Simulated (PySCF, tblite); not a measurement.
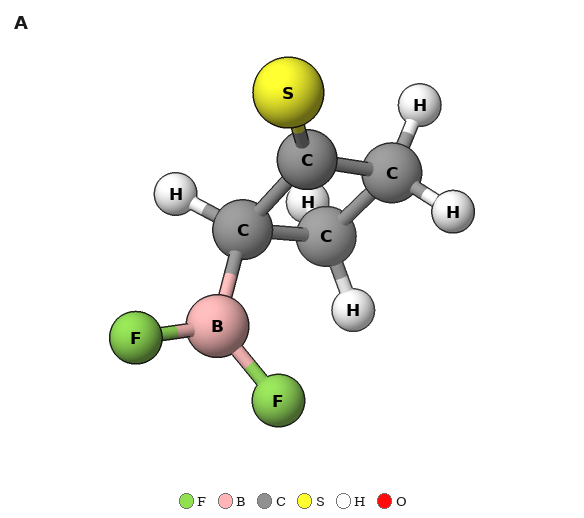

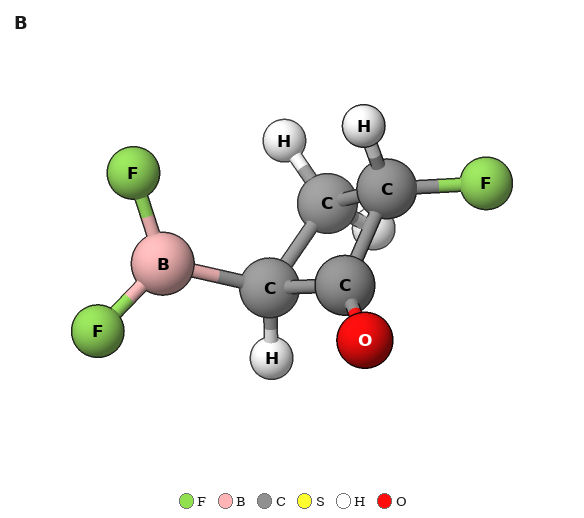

Two related species, optimised with GFN2-xTB; properties computed with PySCF 2.14.0. Both: charge 0, singlet.

### What are A and B?

A is C4H5BF2S (FB(F)[C@@H]1CCC1=S), B is C4H4BF3O (O=C1[C@@H](B(F)F)C[C@@H]1F).

Compare them. With CAM-B3LYP/def2-SVPD: dipole moment (D), HOMO–LUMO gap (eV), HOMO energy (Kohn–Sham orbital) (eV), lowest vertical singlet excitation (eV), mean static polarisability (bohr³). With PBE0/pcSseg-1: shielding of B (ppm), Hirshfeld charge of B (e), IAO charge of B (e). With GFN2-xTB: mean B–C length (Å), mean B–F length (Å).

| quantity | A | B |
| --- | --- | --- |
| dipole moment (D) | 3.28 | 3.10 |
| HOMO–LUMO gap (eV) | 6.75 | 8.76 |
| HOMO energy (Kohn–Sham orbital) (eV) | −7.97 | −9.42 |
| lowest vertical singlet excitation (eV) | 2.54 | 4.11 |
| mean static polarisability (bohr³) | 78.6 | 59.8 |
| shielding of B (ppm) | 77.0 | 75.3 |
| Hirshfeld charge of B (e) | 0.32 | 0.32 |
| IAO charge of B (e) | 0.75 | 0.74 |
| mean B–C length (Å) | 1.582 | 1.578 |
| mean B–F length (Å) | 1.314 | 1.314 |

Each is one conformer, and GFN2-xTB frequency runs at these geometries show minima.

The geometry is semi-empirical. Around B such bond lengths and angles can be off by a tenth of an ångström or more and by several degrees, and values that hang on the shape move with them.

Wall times with 13 atoms in the input: PBE0/pcSseg-1 NMR shielding in PySCF (2 runs), 26 s each; TDDFT CAM-B3LYP/def2-SVPD in PySCF (2 runs), 55 to 69 s each. They ran on one thread of Arm Neoverse V1. The hosts were shared with other jobs, which can slow a run.
